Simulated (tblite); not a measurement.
## Saddle-point search of C3H6O3

- system: C3H6O3, SMILES C1OCOCO1
- method: GFN2-xTB saddle search (eigenvector following) and harmonic vibrations, gas phase (tblite 0.8.0)

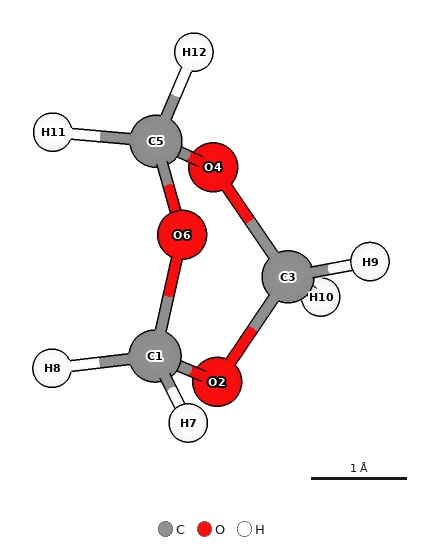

Figure 1. The structure as given in the input (ball-and-stick view, seen at a tilt; atoms are numbered from 1 in the order of the input). Bond lengths as drawn: C–H 1.09 to 1.11 Å and C–O 1.39 to 1.42 Å.

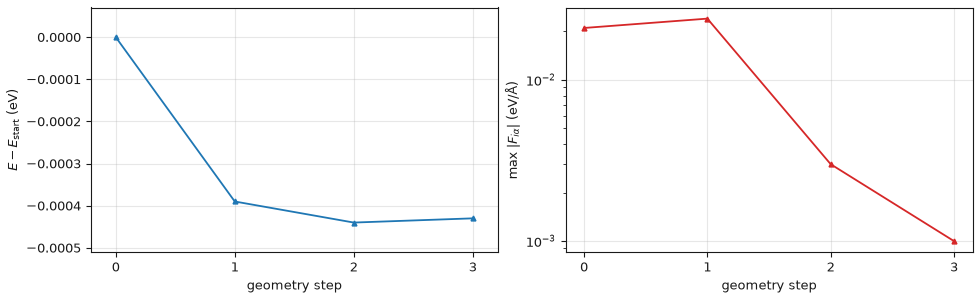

Figure 2. Progress of the saddle-point search, step by step (steps are counted from 0).

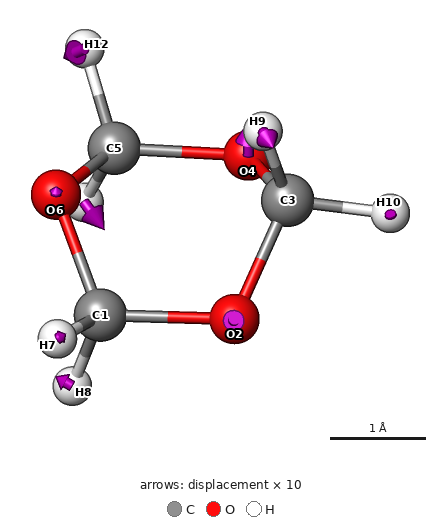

Figure 3. The starting structure with the displacements as pink arrows, magnified 10 times (ball-and-stick view, seen at a tilt). The two geometries are laid on each other by the best rigid fit. Over 3 geometry steps the energy falls by next to nothing (0.0 eV). The largest force component goes from 0.021 to 0.001 eV/Å. The largest move after the best rigid fit is that of O4, 0.041 Å. By element the largest moves are O 0.041 Å, H 0.039 Å, C 0.007 Å. (Atoms are counted from 1 in the order of the input.)

These pictures come from the run below.

## The input
```
{"job": {"xc": "GFN2-xTB", "basis": "xTB", "kind": "saddle"}, "charge": 0, "multiplicity": 1}
C     -0.140827    -1.319727    -0.070402
O     -1.143316    -0.588580     0.612791
C     -1.072785     0.771925     0.294177
O      0.205588     1.286687     0.529680
C      1.181338     0.568166    -0.201729
O      0.635045    -0.509817    -0.897239
H     -0.611055    -2.067059    -0.721492
H      0.482881    -1.822260     0.690857
H     -1.366609     0.933355    -0.759974
H     -1.755785     1.293878     0.964342
H      1.950521     0.230981     0.516142
H      1.635004     1.222451    -0.957153
```

The first line tells a small driver script what to run in tblite; the rest is the geometry in Å.

Launch command:
```bash
OMP_NUM_THREADS=1 python <driver script> task.json out
```

## The program's output
```
step      E/eV     max force
  0    -589.73126   0.0213
  1    -589.73165   0.0319
  2    -589.73170   0.0037
  3    -589.73169   0.0014
lowest wavenumbers (cm-1): -69.0 289.3 331.4 520.8 527.9 750.9
```

## Trajectory as extended XYZ (Å, eV, eV/Å), 4 frames, from step=0 to step=3
```
12
Properties=species:S:1:pos:R:3:forces:R:3 step=0 energy=-589.73126
C    -0.1408   -1.3197   -0.0704    0.0070   0.0030   0.0020
O    -1.1433   -0.5886    0.6128   -0.0050  -0.0030  -0.0100
C    -1.0728    0.7719    0.2942   -0.0030  -0.0020   0.0040
O     0.2056    1.2867    0.5297   -0.0010  -0.0040  -0.0040
C     1.1813    0.5682   -0.2017   -0.0030  -0.0040  -0.0090
O     0.6350   -0.5098   -0.8972    0.0030  -0.0050  -0.0110
H    -0.6111   -2.0671   -0.7215    0.0000  -0.0010   0.0090
H     0.4829   -1.8223    0.6909    0.0060   0.0090   0.0040
H    -1.3666    0.9334   -0.7600    0.0050   0.0150   0.0050
H    -1.7558    1.2939    0.9643   -0.0030  -0.0070   0.0080
H     1.9505    0.2310    0.5161   -0.0210  -0.0020   0.0030
H     1.6350    1.2225   -0.9572    0.0140   0.0000  -0.0020
12
Properties=species:S:1:pos:R:3:forces:R:3 step=1 energy=-589.73165
C    -0.1356   -1.3161   -0.0740   -0.0040  -0.0010   0.0020
O    -1.1223   -0.5849    0.6314    0.0120   0.0120  -0.0130
C    -1.0767    0.7721    0.2939    0.0050   0.0000   0.0040
O     0.1984    1.3116    0.4961    0.0010  -0.0240  -0.0210
C     1.1805    0.5676   -0.2036    0.0070   0.0140   0.0080
O     0.6319   -0.5033   -0.9060    0.0010   0.0000   0.0050
H    -0.6186   -2.0582   -0.7217    0.0010   0.0020   0.0030
H     0.4986   -1.8241    0.6753   -0.0030   0.0020  -0.0030
H    -1.3940    0.9180   -0.7560    0.0060  -0.0020   0.0120
H    -1.7537    1.2920    0.9721    0.0010   0.0000  -0.0010
H     1.9207    0.2149    0.5386   -0.0160   0.0090  -0.0140
H     1.6709    1.2103   -0.9462   -0.0120  -0.0110   0.0180
12
Properties=species:S:1:pos:R:3:forces:R:3 step=2 energy=-589.73170
C    -0.1353   -1.3161   -0.0741   -0.0010   0.0000   0.0010
O    -1.1197   -0.5842    0.6333    0.0020   0.0010  -0.0020
C    -1.0765    0.7719    0.2939    0.0010   0.0000   0.0010
O     0.1980    1.3131    0.4932   -0.0010  -0.0020  -0.0030
C     1.1805    0.5680   -0.2034    0.0000   0.0010   0.0010
O     0.6330   -0.5036   -0.9056    0.0000   0.0000   0.0000
H    -0.6202   -2.0564   -0.7226    0.0000   0.0010   0.0010
H     0.4982   -1.8265    0.6739   -0.0010   0.0000   0.0000
H    -1.3953    0.9159   -0.7554    0.0010   0.0000   0.0020
H    -1.7531    1.2921    0.9722    0.0000   0.0000   0.0000
H     1.9188    0.2163    0.5400   -0.0010   0.0000   0.0000
H     1.6718    1.2096   -0.9452    0.0000   0.0000   0.0010
12
Properties=species:S:1:pos:R:3:forces:R:3 step=3 energy=-589.73169
C    -0.1357   -1.3163   -0.0739    0.0000   0.0000   0.0000
O    -1.1228   -0.5848    0.6300    0.0000   0.0000   0.0000
C    -1.0763    0.7721    0.2939    0.0000   0.0000   0.0000
O     0.1987    1.3102    0.4966    0.0000   0.0010  -0.0010
C     1.1804    0.5677   -0.2035    0.0000   0.0000   0.0000
O     0.6328   -0.5042   -0.9055    0.0000   0.0000  -0.0010
H    -0.6184   -2.0586   -0.7217    0.0000   0.0000   0.0000
H     0.4974   -1.8243    0.6760    0.0000   0.0000   0.0000
H    -1.3930    0.9190   -0.7556    0.0000   0.0000   0.0000
H    -1.7532    1.2920    0.9722    0.0000   0.0000   0.0000
H     1.9211    0.2165    0.5377    0.0000  -0.0010   0.0000
H     1.6688    1.2106   -0.9461    0.0010   0.0010   0.0000
```

## Results in brief

```json
{"quantity": "outcome", "value": "converged"}
{"quantity": "total energy", "value": "−589.7317 eV"}
{"quantity": "point group", "value": "Cs"}
{"quantity": "hardware", "value": "1 CPU thread, shared host"}
{"quantity": "wall time", "value": "0.6 s"}
{"quantity": "peak memory", "value": "0.19 GiB"}
```

Hardware used: one thread of Arm Neoverse V2. The machine was shared with other jobs.
